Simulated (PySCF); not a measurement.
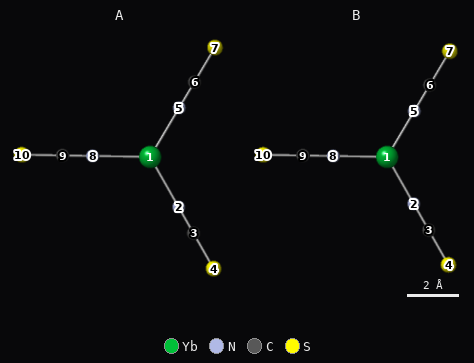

Two geometries of YbC$_{3}$N$_{3}$S$_{3}$, drawn at one scale. One is the start of a relaxation, the other its converged end. Style: ball-and-stick. Shown face on.

All numbers below come from RKS PBE0, Yb lcecp-1-SVP with ECP59, N def2-SVP, C def2-SVP, S def2-SVP; non-relativistic Hamiltonian with scalar-relativistic core potentials; density fitting (PySCF 2.14.0). (symmetry kept (D3h))

Which of the two is the end point?

Answer. Structure B is the relaxed one. After 5 geometry steps the energy has fallen by 13.8 kcal/mol. The largest force component goes from 3.1 to 0.0038 eV/Å. The largest moves after the best rigid fit, 0.17 Å, are those of S4, S7 and S10. By element the largest moves are S 0.17 Å, N 0.15 Å, C 0.14 Å. Yb stays in place. Some distances before and after: Yb1–N2 2.285 → 2.134 Å, C3–S4 1.610 → 1.576 Å, N2–C3 1.190 → 1.205 Å.

Timing: a run of the PySCF calculation behind this (10 atoms in its input) took 42 s of wall time on 4 threads of Arm Neoverse V2. The host was shared with other jobs, which can slow a run.
